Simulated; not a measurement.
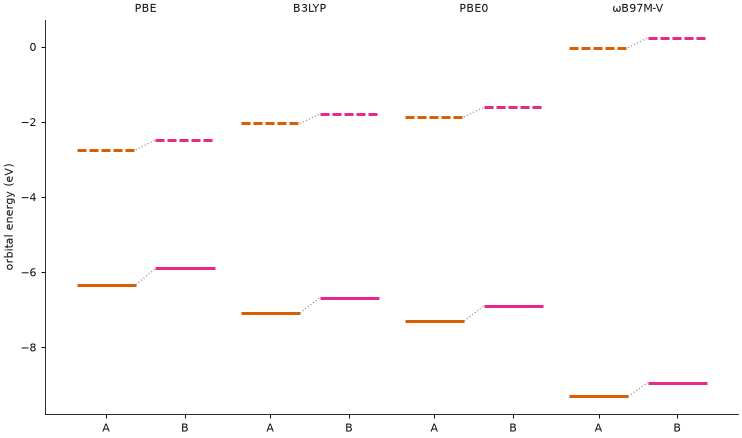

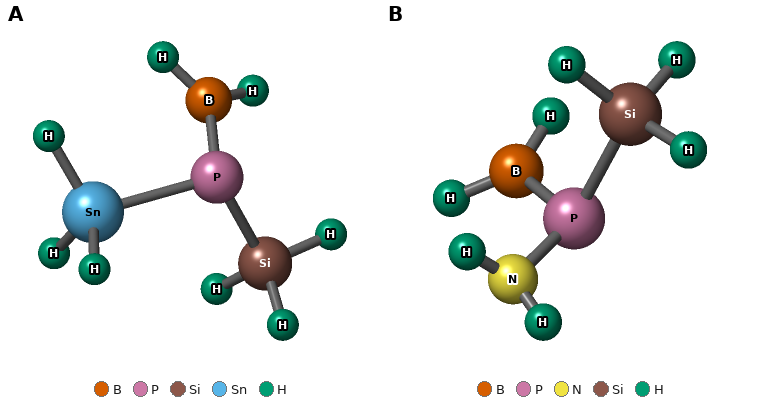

One change: A, BSnSiPH₈ (SMILES B[P]([SiH3])[SnH3]), becomes B, BSiPNH₇ (SMILES BP(N)[SiH3]). SnH₃ on P is replaced by NH₂. HOMO (solid) and LUMO (dashed) computed in def2-TZVPP at PBE0-D4/def2-TZVP geometries, both minima by their frequencies, gas phase. Empty levels above zero depend strongly on the basis.

### What does the change do to HOMO and LUMO?

PBE: the HOMO rises by 0.43 eV, the LUMO rises by 0.26 eV, and the separation goes from 3.59 to 3.42 eV. B3LYP: the HOMO rises by 0.40 eV, the LUMO rises by 0.25 eV, and the separation goes from 5.04 to 4.89 eV. PBE0: the HOMO rises by 0.40 eV, the LUMO rises by 0.25 eV, and the separation goes from 5.43 to 5.29 eV. ωB97M-V: the HOMO rises by 0.37 eV, the LUMO rises by 0.26 eV, and the separation goes from 9.28 to 9.18 eV.

### Do the functionals agree on the effect?

They agree on the direction for both levels; the HOMO shift lies between 0.37 and 0.43 eV and the LUMO shift between 0.25 and 0.26 eV, while the separations themselves differ by up to 5.8 eV between functionals.

Caveats: core potentials past krypton; spin-orbit coupling is left out, and with Sn it can shift these values.
